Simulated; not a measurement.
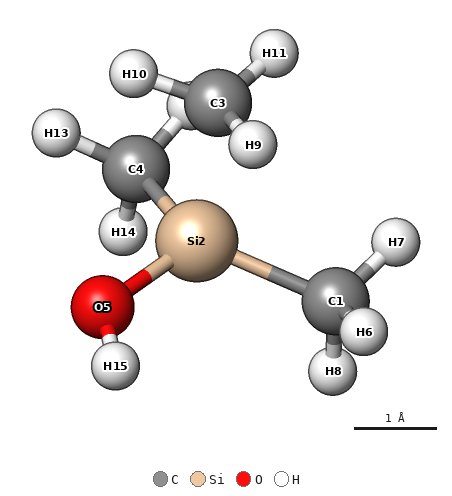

The structure (ball-and-stick view, seen at a tilt; atoms are numbered from 1 in the order of the input). Sticks are drawn by distance; a stretched bond gets none, so the picture shows separate pieces.

**C₃H₁₀OSi (charge +1): single-point calculation**

The run: single-point calculation of C₃H₁₀OSi, charge +1, multiplicity 2. Method and program: CAM-B3LYP/def2-SVP, UKS.

The geometry was optimised with B3LYP/def2-SVP.

## Input file
```yaml
basis:
  gaussian:
    orbitals: def2-SVP
crystal:
  periodic: [false, false, false]
  atoms:
    - {symbol: C, position_ang: [-1.819302, 0.262999, 0.115280]}
    - {symbol: Si, position_ang: [-0.037475, 0.179354, -0.387691]}
    - {symbol: C, position_ang: [1.015815, 0.307033, 1.540903]}
    - {symbol: C, position_ang: [0.715534, -1.366673, -1.072754]}
    - {symbol: O, position_ang: [0.615507, 1.500290, -1.096712]}
    - {symbol: H, position_ang: [-2.076596, 1.207210, 0.619570]}
    - {symbol: H, position_ang: [-2.089851, -0.580641, 0.769360]}
    - {symbol: H, position_ang: [-2.428552, 0.188120, -0.804869]}
    - {symbol: H, position_ang: [0.590430, 1.230162, 1.952032]}
    - {symbol: H, position_ang: [2.059263, 0.351822, 1.208937]}
    - {symbol: H, position_ang: [0.669208, -0.637769, 1.978925]}
    - {symbol: H, position_ang: [0.521478, -2.238994, -0.430954]}
    - {symbol: H, position_ang: [1.797150, -1.252207, -1.236974]}
    - {symbol: H, position_ang: [0.235371, -1.540874, -2.054239]}
    - {symbol: H, position_ang: [0.232009, 2.390170, -1.100825]}
total_charge: 1
magnetization:
  spin_polarized: true
  initial_magnetization: 1
hamiltonian:
  xc: {name: CAM-B3LYP}
```

Run as:
```bash
dft run input.yaml --threads 8 --pin off --max-ram 17400MiB --events-out events.jsonl --progress --plain --runs-dir runs
```

## The program's output
```
Functional definition: CAM-B3LYP
  name "CAM-B3LYP"
  parameter alpha = 0.19
  parameter beta = 0.46
  parameter omega = 0.33/bohr
  parameter ac = 0.81
  exchange = (1 - alpha - beta)*b88_x + beta*b88_x_sr(omega) + alpha*exact_x + beta*exact_x_lr(omega)
  correlation = (1 - ac)*vwn5_c + ac*lyp_c
1393 factors; their error is unknown
407 factors; integrals over basis functions are off by at most 7.4e-6 eV
mean field evaluation 1: about -13169.3960 eV, gradient 5.7e1 eV
mean field evaluation 2: about -13166.6077 eV, gradient 6.4e1 eV
mean field evaluation 4: about -13182.6081 eV, gradient 1.3e0 eV
mean field evaluation 8: about -13182.6171 eV, gradient 4.7e-2 eV
mean field evaluation 16: about -13182.6341 eV, gradient 2.2e-4 eV
mean field -13182.63410513 eV, -484.4528678531 hartree, gradient 6.7e-5 eV, S^2 0.754759; 0 other end points of the search recorded, 0 dependent functions left out
reference -13182.63424168 eV, -484.4528728715 hartree; 25, 24 occupied and 99, 100 virtual orbitals, 1393 factors
Total energy: -13182.63424168 eV, -484.4528728715 hartree
```

## Summary

```csv
quantity,value
outcome,converged
total energy,−484.452873 hartree
basis functions,124
⟨S²⟩,0.755
SCF solution under orbital rotations,stable
hardware,"8 threads of Arm Neoverse V1, 24 GiB of memory available, shared host"
wall time,1.6 s (CPU time 11 s)
peak memory,0.51 GiB
```
